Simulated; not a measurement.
# InSe/InSe (GaSe type bilayer): the gap up the ladder of methods, part 2 of 2

Aim: the gap of InSe/InSe (GaSe type bilayer) at several levels of theory on one structure, with the time that each takes.

Density functionals, hybrids and G0W0, plane waves, PAW. Known limits of the many-body steps: finite bands, screening cutoff and k mesh; no spin-orbit coupling in G0W0; d shells not analysed.

So far. Step 3 (PBEsol+SOC on the 6×6×1 mesh): Over mesh and listed points the gap is 1.105 eV, from k = (0.067, 0.067, 0.000) to k = Γ. The least direct gap found is 1.192 eV, at k = Γ. On the 6×6×1 mesh alone the same run gives 1.160 eV, so that mesh misses an edge of PBEsol+SOC: 1.160 − 1.105 = +0.055 eV. PBEsol+SOC against PBEsol: 1.105 − 1.125 = −0.020 eV, with the same mesh, set of files (read in its fully relativistic form for the spin-orbit run) and cutoff, and both edges at the same k points.

## (5) G0W0@PBEsol, 6×6×1 mesh, 1103 empty bands, screening to 80 eV, PAW set soft_1 files

G0W0 replaces the xc potential by a self-energy built once from the orbitals of the start. Levels are corrected in the window of bands that the input names, at points of the mesh.

This step: G0W0 on PBEsol, plane waves, PAW; PAW set soft_1.

File input.yaml:

```yaml
crystal:
  lattice:
    - [3.9571660273, 0.0, 0.0]
    - [-1.9785830136, 3.4270063066, 0.0]
    - [0.0, 0.0, 50.1]
  atoms:
    - { symbol: In, position: [0.3333333333, 0.6666666667, 0.4467282312] }
    - { symbol: In, position: [0.3333333333, 0.6666666667, 0.3917902105] }
    - { symbol: Se, position: [0.6666666667, 0.3333333333, 0.4725205434] }
    - { symbol: Se, position: [0.6666666667, 0.3333333333, 0.3659201593] }
    - { symbol: In, position: [0.0, 0.0, 0.6082083365] }
    - { symbol: In, position: [0.0, 0.0, 0.5532742496] }
    - { symbol: Se, position: [0.3333333333, 0.6666666667, 0.6340798407] }
    - { symbol: Se, position: [0.3333333333, 0.6666666667, 0.5275149066] }
  periodic: [true, true, false]
kpoints:
  mp_grid: { grid: [6, 6, 1] }
hamiltonian:
  xc: pbesol
  pseudopotentials: { kind: paw, paw: { folder: soft_1 }, xc_functional: pbe }
scf:
  occupations: { method: fixed }
  convergence: { dr2_threshold: 1.0e-10 }
gw:
  n_empty_bands: 1103
  ecut_chi: 80.0
  qp_bands: [v2, c2]
  qp_kpoints: band_edges
  screening: { model: contour_deformation }
```

Command:

```bash
> dft run input.yaml --threads 2 --pin off --max-ram 92160MiB --backend cuda --events-out ev --progress --plain --runs-dir out --devices 1 --max-vram 13GiB
```

Numbers of over 12 decimals in the logs are rounded to 6 here.

The log of the run:

```text
GPUs: using 1 of 1 available (devices: 1).
[...]
GPU FFT provider: cuFFT
GPU libraries: cuBLAS 13.8.2, cuFFT 12.4.0, cuSOLVER 12.3.4
Crystal: 8 atoms, lattice volume = 679.418 Å³
Basis set: ecut = 420 eV, 13463 PW (Γ)
Bands: 70, of which v1, the nominal top of the filled ones, is band 58 counted from 1 (57 counted from 0)
Symmetry: 6 space group operations
[...]
k-points: 7 of 36 (time reversal used)
[...]
1    60     -3.1227   -10.6396    -3.4440   -14.6672  0.7604    -2.5307    -2.5390  root
[...]
6    57     -7.1524   -14.9599     1.3334   -13.0416  0.7489    -7.7483    -7.7374  root
     6    58     -6.9216   -15.6737     1.4417   -13.6749  0.7469    -7.4869    -7.4787  root
     6    59     -3.6496    -7.3079    -3.2405   -10.8652  0.7764    -3.3309    -3.3329  root
     6    60     -3.5263    -7.3022    -3.2353   -10.8507  0.7748    -3.2110    -3.2131  root
[key lines of the parts left out:]
SCF converged after 16 iterations
Free energy (F): -43802.498710 eV
Fermi energy:    -5.642978 eV
```

The job ended after 2 min (1 × NVIDIA H100 80GB HBM3 (shared by 6 runs) with 2 threads of AMD EPYC 7R13 (Zen 3), shared host; peak memory 4.8 GiB; 2.8 min of CPU time).

Numbers from this step:

```
bands summed                                    : 1161
plane waves in the screening matrix             : 1051
G0W0 gap over the corrected points              : 2.086 eV
k of the valence top                            : 0, 0, 0
k of the conduction bottom                      : 0, 0, 0
starting gap on the mesh                        : 1.175 eV
Z at the valence top                            : 0.7532
Z at the conduction bottom                      : 0.7771
least direct G0W0 gap over the corrected points : 2.086 eV
```

Over 6 of 7 irreducible mesh points the G0W0 gap is 2.086 eV, direct, at k = Γ. The PBEsol gap of this run on the mesh is 1.175 eV. Other states bound it: the two that bound the G0W0 gap lie 1.231 eV apart in PBEsol, so state for state the correction is 2.086 − 1.231 = +0.855 eV, while gap against gap it is 2.086 − 1.175 = +0.911 eV.

## (6) All levels together

Each gap is the least one over the points named; times are wall times on shared hosts, not benchmarks. A G0W0 time includes the run's own self-consistent start. Runs with listed points see these and the mesh alone, so an edge that moves elsewhere is missed. Rows marked * are further runs, not shown as steps, whose inputs differ from the G0W0 step on the same start in the columns given; solver thresholds can differ too.

```csv
level,mesh,"files, cutoff","bands summed, screening",points,gap (eV),valence top,conduction bottom,least direct gap (eV),time
PBEsol,6×6×1,"soft_1 PAW, 420 eV",-,mesh and path,1.125,"(0.067, 0.067, 0.000)",Γ,1.231,16 s
PBEsol+SOC,6×6×1,"soft_1 PAW, 420 eV",-,mesh and listed points,1.105,"(0.067, 0.067, 0.000)",Γ,1.192,15 s
HSE06,6×6×1,"soft_1 PAW, 420 eV",-,mesh and listed points,1.960,"(0.067, 0.067, 0.000)",Γ,2.028,100 s
G0W0@PBEsol*,6×6×1,"soft_1 PAW, 420 eV","508, 44 eV",6 of 7 irreducible mesh points,2.051,"(0.000, 0.167, 0.000)",Γ,2.069,42 s
G0W0@PBEsol,6×6×1,"soft_1 PAW, 420 eV","1161, 80 eV",6 of 7 irreducible mesh points,2.086,Γ,Γ,2.086,2 min
```

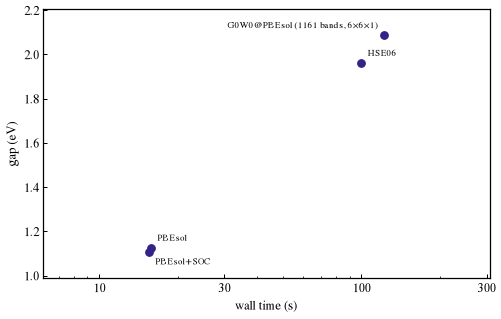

Gap against wall time for the runs shown as steps.

## (7) Outcome

```json
{"PBEsol, over mesh and path": "1.125 eV", "PBEsol+SOC, over mesh and listed points": "1.105 eV", "HSE06, over mesh and listed points": "1.960 eV", "G0W0@PBEsol (1161 bands, 6×6×1), over 6 of 7 irreducible mesh points": "2.086 eV", "known limits": "finite bands, screening cutoff and k mesh; no spin-orbit coupling in G0W0; d shells not analysed"}
```

What this shows: The rows run from 1.105 eV (PBEsol+SOC) to 2.086 eV (G0W0@PBEsol (1161 bands, 6×6×1)). They differ in bands and screening cutoff of G0W0 and the points over which the gap was sought as well as in level, so only pairs that share these are like for like. PBEsol+SOC against PBEsol: 1.105 − 1.125 = −0.020 eV, with the same mesh, set of files (read in its fully relativistic form for the spin-orbit run) and cutoff, and both edges at the same k points. The spin-orbit run sees mesh and listed points alone, so its gap is an upper bound: the coupling can move an edge off these points, the more so as this crystal has no centre of inversion, and the change over the zone, its sign included where it is small, is not known. HSE06 against PBEsol: 1.960 − 1.125 = +0.835 eV, with the same mesh, files and cutoff, and both edges at the same k points. G0W0@PBEsol (1161 bands, 6×6×1) moves the gap of its own start on the mesh by 2.086 − 1.175 = +0.911 eV, with other states at the edges (they lie 1.231 eV apart at the start). Over mesh and path, PBEsol puts the valence top at k = (0.067, 0.067, 0.000), where no G0W0 correction was computed. The G0W0 gap over the whole zone is therefore not known from this run; at its settings it can only be equal to or under the 2.086 eV found, and no correction is carried over from another point. For the start itself the gap is 1.125 eV over mesh and path and 1.175 eV on the mesh of the G0W0 run. What spin-orbit coupling does to the G0W0 levels was not computed, so no sum with the G0W0 gap is formed. For G0W0@PBEsol: from 508 bands and 44 eV to 1161 bands and 80 eV the gap moves by 2.086 − 2.051 = +0.035 eV; bands and screening cutoff rise together, so their parts are not told apart. The states that bound the gap change along the series, so no limit is drawn and it is not known. The G0W0 runs are scalar-relativistic. One-shot GW is known to converge slowly in bands for compounds with shallow d shells. The cell holds In; the filling of the d shell and its place against the gap were not analysed here. No pair of G0W0 runs that differ in the mesh alone is shown (6×6×1 is a supercell whose nearest images lie 24 Å apart), so the error from the mesh is not known here. G0W0 is shown with one set of atomic data (soft_1 PAW), so the error from the files is not known here.

[Paths, hosts, dates, memory and timing lines, banners, echoed tables and standing remarks are left out of the program output.]

[Logs are printed without paths, hosts, clocks, repeated set-up lines and the standing remarks that a program may print on its own settings, such as how far it seeks lower states.]

[Runs of the session that timed out or met a known fault of the program may be left out.]

[Cells called generated may have been cut or substituted from an entry of the Crystallography Open Database or the Materials Project.]

[Hosts, paths, dates, database ids (printed as entryN), source tags and the programs' standing remarks are cut or masked in the printed files.]
